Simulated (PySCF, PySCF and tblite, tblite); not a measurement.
# C5H9NS: a path driven as rotation about a bond, and NMR exchange

Aim: the barrier and rate of rotation about a bond in C5H9NS (`CC(=S)/C=C(/C)N`), and what it does to NMR lines.

Computed with tblite 0.8.0 (tight binding) and PySCF 2.14.0 (DFT, with response routines of our own); each step states its level. Atoms count from 0 throughout.

### Step 1. The starting structure

16 atoms, charge 0, multiplicity 1; geometry from: force field or distance geometry start.

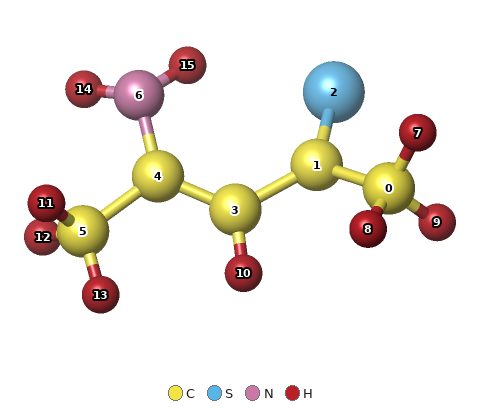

The starting geometry (carbon yellow, sulfur blue, nitrogen pink, hydrogen red), atoms numbered.

### Step 2. GFN2-xTB relaxation, start minimum

Job settings and geometry (Å):

```
{"job": {"xc": "GFN2-xTB", "basis": "xTB", "kind": "relax"}, "charge": 0, "multiplicity": 1}
C     -2.184500     0.546700     1.490700
C     -1.361200    -0.354400     0.602700
S     -1.713500    -2.010100     0.597500
C     -0.295500     0.322900    -0.210900
C      0.921500    -0.175300    -0.496500
C      1.870000     0.663100    -1.328900
N      1.415100    -1.396100    -0.106000
H     -2.206100     0.178800     2.524200
H     -1.777200     1.560300     1.513200
H     -3.220800     0.599100     1.110700
H     -0.564600     1.317700    -0.524600
H      2.795500     0.841500    -0.765300
H      2.123600     0.145800    -2.246600
H      1.456500     1.637200    -1.596700
H      2.055700    -1.814200    -0.763800
H      0.677900    -2.054000     0.188800
```

Started as:

```bash
> OMP_NUM_THREADS=1 python ens_run.py task.json out
```

One launch serves the whole session.

Standard output:

```text
step      E/eV     max force
  0    -582.91416    2.696
  1    -583.03876    0.996
  2    -583.08576    0.653
  3    -583.12019    0.526
  4    -583.14330    0.419
  5    -583.16100    0.569
  6    -583.19113    0.586
  7    -583.21308    0.414
  8    -583.23143    0.350
  9    -583.24790    0.390
 10    -583.26386    0.397
 11    -583.27657    0.333
 12    -583.28659    0.197
 13    -583.29496    0.232
 14    -583.30409    0.255
 15    -583.30993    0.600
 16    -583.31795    0.429
 17    -583.32367    0.299
 18    -583.33482    0.194
 19    -583.33959    0.198
 20    -583.34709    0.210
 21    -583.35201    0.203
 22    -583.35855    0.185
 23    -583.36489    0.169
 24    -583.37022    0.161
 25    -583.37372    0.167
 26    -583.37677    0.160
 27    -583.37998    0.151
 28    -583.38331    0.161
 29    -583.38665    0.173
 30    -583.39033    0.174
 31    -583.39439    0.172
 32    -583.39845    0.193
 33    -583.40241    0.173
 34    -583.40597    0.133
 35    -583.40952    0.163
 36    -583.41263    0.126
 37    -583.41474    0.139
 38    -583.41598    0.105
 39    -583.41734    0.095
 40    -583.41883    0.094
 41    -583.41974    0.053
 42    -583.42008    0.038
 43    -583.42031    0.035
 44    -583.42052    0.039
 45    -583.42068    0.035
 46    -583.42077    0.019
 47    -583.42083    0.019
 48    -583.42090    0.022
 49    -583.42097    0.028
 50    -583.42106    0.027
 51    -583.42119    0.030
 52    -583.42136    0.033
 53    -583.42155    0.034
 54    -583.42171    0.029
 55    -583.42183    0.030
 56    -583.42194    0.026
 57    -583.42206    0.029
 58    -583.42219    0.028
 59    -583.42231    0.030
 60    -583.42241    0.025
 61    -583.42247    0.015
 62    -583.42251    0.015
 63    -583.42253    0.016
 64    -583.42256    0.016
 65    -583.42259    0.011
 66    -583.42261    0.010
 67    -583.42262    0.010
 68    -583.42264    0.011
 69    -583.42267    0.014
 70    -583.42271    0.015
 71    -583.42275    0.016
 72    -583.42280    0.017
 73    -583.42283    0.016
 74    -583.42287    0.018
 75    -583.42291    0.018
 76    -583.42297    0.022
 77    -583.42302    0.026
 78    -583.42310    0.023
 79    -583.42319    0.030
 80    -583.42330    0.028
 81    -583.42341    0.026
 82    -583.42354    0.033
 83    -583.42372    0.042
 84    -583.42398    0.050
 85    -583.42431    0.062
 86    -583.42466    0.060
 87    -583.42305    0.243
 88    -583.42517    0.049
 89    -583.42539    0.042
 90    -583.42623    0.098
 91    -583.42654    0.034
 92    -583.42676    0.031
 93    -583.42726    0.056
 94    -583.42757    0.048
 95    -583.42817    0.043
 96    -583.42861    0.050
 97    -583.42705    0.204
 98    -583.42907    0.035
 99    -583.42931    0.031
100    -583.42994    0.082
101    -583.43016    0.040
102    -583.43036    0.032
103    -583.43085    0.032
104    -583.43113    0.042
105    -583.43129    0.037
106    -583.43145    0.034
107    -583.43158    0.030
108    -583.43171    0.027
109    -583.43178    0.022
110    -583.43183    0.019
111    -583.43185    0.016
112    -583.43187    0.014
113    -583.43190    0.015
114    -583.43193    0.015
115    -583.43198    0.013
116    -583.43202    0.013
117    -583.43206    0.013
118    -583.43209    0.013
119    -583.43212    0.011
120    -583.43215    0.014
121    -583.43217    0.018
122    -583.43220    0.011
123    -583.43223    0.012
124    -583.43225    0.012
125    -583.43227    0.012
126    -583.43230    0.013
127    -583.43233    0.013
128    -583.43237    0.009
129    -583.43239    0.012
130    -583.43240    0.013
131    -583.43241    0.011
132    -583.43242    0.006
133    -583.43244    0.004
134    -583.43244    0.002
```

The energy fell by 0.518 eV, and the atoms moved 0.45 Å (root mean square).

### Step 3. Relaxed scan, rotation

Job settings and geometry (Å):

```
{"job": {"xc": "GFN2-xTB", "basis": "xTB", "coordinate": [["t", [3, 4, 6, 14], 0.25], ["t", [3, 4, 6, 15], 0.25], ["t", [5, 4, 6, 14], 0.25], ["t", [5, 4, 6, 15], 0.25]], "kind": "drive"}, "charge": 0, "multiplicity": 1}
C     -2.282684     0.547908     1.368162
C     -1.142851    -0.284742     0.863909
S     -1.081244    -1.881038     1.334394
C     -0.212235     0.355567     0.027590
C      0.907902    -0.194438    -0.554780
C      1.804532     0.631834    -1.424511
N      1.257220    -1.469894    -0.381689
H     -2.935575    -0.044118     2.004292
H     -1.904978     1.396843     1.938612
H     -2.861514     0.939188     0.531064
H     -0.404408     1.399567    -0.177638
H      2.803134     0.678187    -0.990598
H      1.888296     0.178512    -2.411746
H      1.425519     1.642778    -1.534873
H      2.080468    -1.845132    -0.817792
H      0.650820    -2.042077     0.214194
```

Standard output:

```text
point  coordinate     E/eV
  0     14.100     -583.38794
  1     28.500     -583.26338
  2     43.400     -583.09577
  3     58.600     -582.92270
  4     74.200     -582.79473
  5     89.900     -582.74938
  6    105.600     -582.79137
  7    121.300     -582.92050
  8    136.500     -583.09269
  9    151.300     -583.26458
 10    165.700     -583.38696
 11    179.900     -583.43216
```

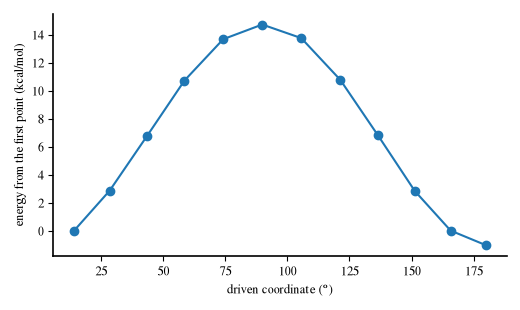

Energy along the scan.

### Step 4. Nudged elastic band, leg 1

Changed since step 3:

```diff
@@ -1,2 +1,2 @@
-{"job": {"xc": "GFN2-xTB", "basis": "xTB", "coordinate": [["t", [3, 4, 6, 14], 0.25], ["t", [3, 4, 6, 15], 0.25], ["t", [5, 4, 6, 14], 0.25], ["t", [5, 4, 6, 15], 0.25]], "kind": "drive"}, "charge": 0, "multiplicity": 1}
+{"job": {"xc": "GFN2-xTB", "basis": "xTB", "kind": "neb"}, "charge": 0, "multiplicity": 1}
 C     -2.282684     0.547908     1.368162
```

Standard output:

```text
image   E - E0 / eV
  0       0.0000
  1       0.1366
  2       0.4992
  3       0.6829
  4       0.4659
  5       0.1200
  6       0.0000
```

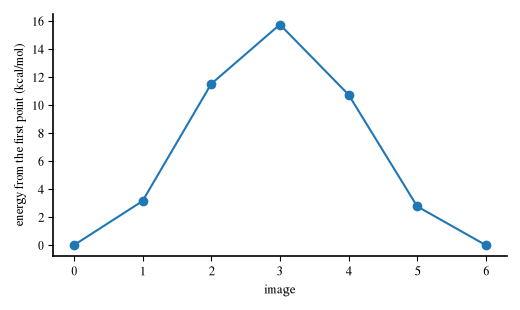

Energy along the band.

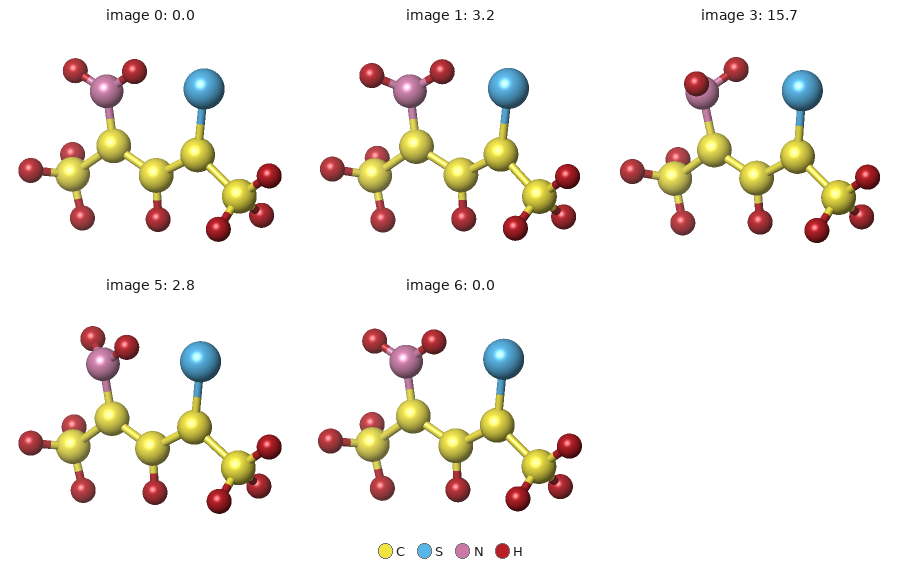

Images along the band, with energies in kcal/mol.

### Step 5. Saddle search, leg 1

Job settings and geometry (Å):

```
{"job": {"xc": "GFN2-xTB", "basis": "xTB", "kind": "saddle"}, "charge": 0, "multiplicity": 1}
C     -2.205279     0.524150     1.417165
C     -1.088171    -0.306711     0.869455
S     -0.983581    -1.893200     1.304928
C     -0.181433     0.355415    -0.010931
C      0.921120    -0.162972    -0.604401
C      1.772765     0.659105    -1.513242
N      1.396469    -1.484397    -0.457444
H     -2.831971    -0.066245     2.080356
H     -1.803694     1.373680     1.970506
H     -2.814435     0.916442     0.602159
H     -0.412918     1.394003    -0.212500
H      2.801623     0.631072    -1.159298
H      1.765555     0.210081    -2.505483
H      1.433003     1.688291    -1.576221
H      1.558070    -1.690363     0.528194
H      0.672876    -2.148350    -0.733241
```

Standard output:

```text
step      E/eV     max force
  0    -582.74956   0.0190
  1    -582.75033   0.0328
  2    -582.75035   0.0153
  3    -582.75038   0.0014
lowest wavenumbers (cm-1): -440.3 71.0 98.7 104.1 142.5 190.6
```

Point group Cs; 1 imaginary mode, 440i cm⁻¹, carried by H15, H14. Steps downhill from it reached both ends.

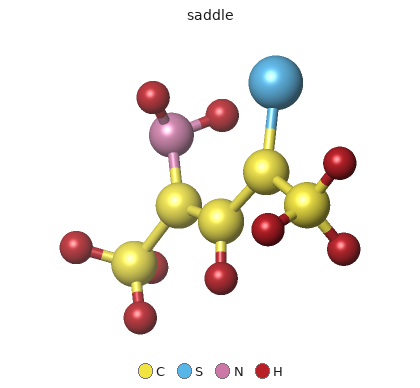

The saddle point.

### Step 6. Saddle search, other pyramid

Job settings and geometry (Å):

```
{"job": {"xc": "GFN2-xTB", "basis": "xTB", "kind": "saddle"}, "charge": 0, "multiplicity": 1}
C     -2.206609     0.523360     1.414022
C     -1.077679    -0.303652     0.885056
S     -0.957831    -1.881811     1.346330
C     -0.172767     0.357190     0.001464
C      0.919732    -0.164476    -0.607713
C      1.773628     0.660503    -1.511966
N      1.380812    -1.492957    -0.480335
H     -2.837846    -0.065829     2.074093
H     -1.816746     1.380792     1.963574
H     -2.809478     0.904774     0.589243
H     -0.401675     1.397553    -0.193961
H      2.794656     0.662711    -1.133702
H      1.802655     0.195751    -2.496264
H      1.412887     1.680757    -1.599321
H      1.437761    -1.931568    -1.399440
H      2.344322    -1.496826    -0.145655
```

Standard output:

```text
step      E/eV     max force
  0    -582.47589   0.6424
  1    -582.53201   0.0981
  2    -582.53582   0.0479
  3    -582.53592   0.0110
  4    -582.53593   0.0022
lowest wavenumbers (cm-1): -499.6 31.6 96.8 112.9 153.3 164.1
```

Point group Cs; 1 imaginary mode, 500i cm⁻¹, carried by H15, H14. Steps downhill from it reached both ends.

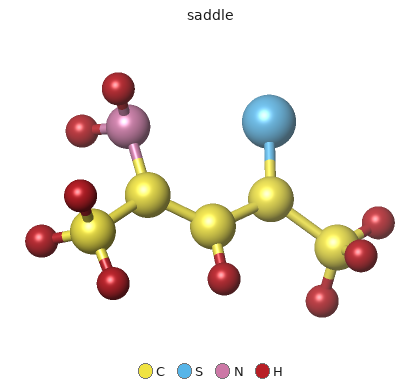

The saddle point.

### Step 7. Shieldings, start: PBE0/pcSseg-1

Job settings and geometry (Å):

```
{"job": {"kind": "nmr", "xc": "PBE0", "basis": "pcSseg-1", "pop": false}, "charge": 0, "multiplicity": 1}
C     -2.282684     0.547908     1.368162
C     -1.142851    -0.284742     0.863909
S     -1.081244    -1.881038     1.334394
C     -0.212235     0.355567     0.027590
C      0.907902    -0.194438    -0.554780
C      1.804532     0.631834    -1.424511
N      1.257220    -1.469894    -0.381689
H     -2.935575    -0.044118     2.004292
H     -1.904978     1.396843     1.938612
H     -2.861514     0.939188     0.531064
H     -0.404408     1.399567    -0.177638
H      2.803134     0.678187    -0.990598
H      1.888296     0.178512    -2.411746
H      1.425519     1.642778    -1.534873
H      2.080468    -1.845132    -0.817792
H      0.650820    -2.042077     0.214194
```

Standard output:

```text
coarse grid: 13696 points
cycle   1  E = -648.3005949427  dE =  9.439e-01  |g| = 4.437e-01  |ddm| = 3.729e+00
cycle   2  E = -648.2724903468  dE =  2.810e-02  |g| = 5.553e-01  |ddm| = 1.289e+00
cycle   3  E = -648.3563490108  dE = -8.386e-02  |g| = 1.440e-01  |ddm| = 8.176e-01
cycle   4  E = -648.3618106336  dE = -5.462e-03  |g| = 3.333e-02  |ddm| = 2.041e-01
cycle   5  E = -648.3621159275  dE = -3.053e-04  |g| = 1.098e-02  |ddm| = 6.513e-02
cycle   6  E = -648.3621485301  dE = -3.260e-05  |g| = 3.437e-03  |ddm| = 1.680e-02
cycle   7  E = -648.3621508811  dE = -2.351e-06  |g| = 1.664e-03  |ddm| = 4.563e-03
final grid: 127128 points
cycle   8  E = -648.4029302274  dE = -2.707e-05  |g| = 1.100e-02  |ddm| = 3.655e-02
cycle   9  E = -648.4028744282  dE =  5.580e-05  |g| = 1.771e-02  |ddm| = 3.042e-02
cycle  10  E = -648.4029609305  dE = -8.650e-05  |g| = 1.846e-03  |ddm| = 2.261e-02
cycle  11  E = -648.4029619265  dE = -9.960e-07  |g| = 2.623e-04  |ddm| = 2.596e-03
cycle  12  E = -648.4029619353  dE = -8.847e-09  |g| = 1.845e-04  |ddm| = 3.547e-04
cycle  13  E = -648.4029619428  dE = -7.442e-09  |g| = 5.548e-05  |ddm| = 2.534e-04
cycle  14  E = -648.4029619437  dE = -9.583e-10  |g| = 1.677e-05  |ddm| = 1.067e-04
converged SCF energy = -648.4029619437

GIAO shielding tensors (ppm)
atom      isotropic    diamagn.    paramagn.     s11        s22        s33       span
  0 C      144.817     246.588    -101.771    111.591    137.023    185.837     74.245
  1 C      -41.663     257.593    -299.256   -187.323    -88.535    150.869    338.192
  2 S      -13.020    1058.787   -1071.807   -599.153    -65.121    625.213   1224.366
  3 C       74.847     256.210    -181.363    -25.500    105.374    144.667    170.167
  4 C       23.454     253.120    -229.666    -64.565     -7.505    142.431    206.996
  5 C      161.774     247.473     -85.699    138.004    155.722    191.597     53.593
  6 N      146.380     322.760    -176.380     16.731    202.410    219.999    203.268
  7 H       29.027      29.110      -0.082     24.849     29.630     32.604      7.755
  8 H       28.772      28.773      -0.000     24.948     28.175     33.194      8.246
  9 H       28.767      28.757       0.010     24.954     28.157     33.190      8.236
 10 H       25.478      35.285      -9.807     22.235     23.275     30.925      8.689
 11 H       29.484      28.236       1.248     25.815     27.618     35.019      9.204
 12 H       29.558      28.274       1.284     25.784     27.837     35.053      9.269
 13 H       29.996      29.834       0.163     25.466     29.234     35.288      9.822
 14 H       27.068      31.669      -4.601     22.269     25.227     33.707     11.437
 15 H       17.537      31.320     -13.784      5.586     13.388     33.636     28.050
```

Wall time 19 s (1 thread of Intel Xeon Platinum 8488C, shared host); peak memory 0.78 GiB.

This run: HOMO -5.91 eV, LUMO -1.54 eV; dipole 4.62 D.

(Part 1 of 2 ends here.)
